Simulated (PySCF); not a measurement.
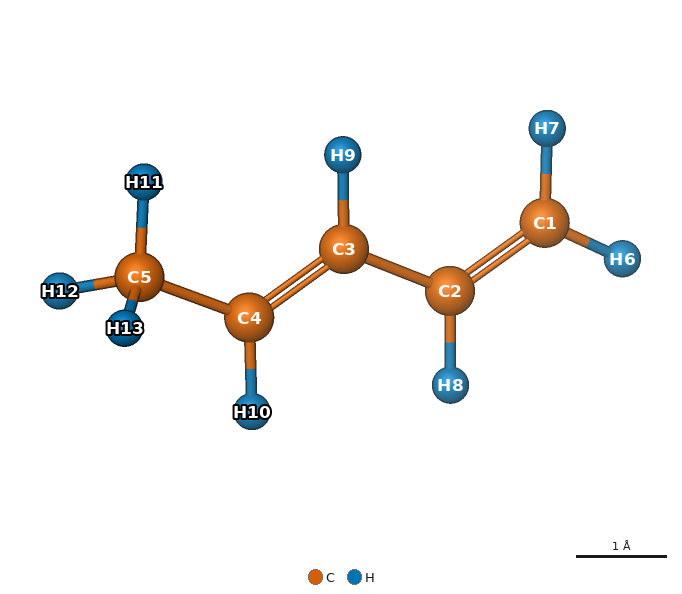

The view is orthographic, and the bar gives the scale. Computed geometry: PBE0-D3(BJ)/def2-SVP optimisation. No frequency run is at hand to confirm it as a minimum.

Give an XYZ file in the frame of the picture: x to the right, y up, z towards the viewer, origin at the mean of the atomic positions.

```xyz
13
C5H8
C    2.43   0.52  -0.99
C    1.36  -0.25  -0.71
C    0.17   0.23  -0.02
C   -0.89  -0.54   0.27
C   -2.12  -0.09   0.97
H    3.30   0.12  -1.51
H    2.46   1.58  -0.72
H    1.37  -1.30  -1.00
H    0.16   1.28   0.28
H   -0.86  -1.60  -0.04
H   -2.07   0.98   1.23
H   -3.02  -0.25   0.34
H   -2.29  -0.67   1.90
```

The PBE0-D3(BJ)/def2-SVP geometry optimisation behind this (13 atoms in its input) took 22 s of wall time on one thread (processor not recorded).
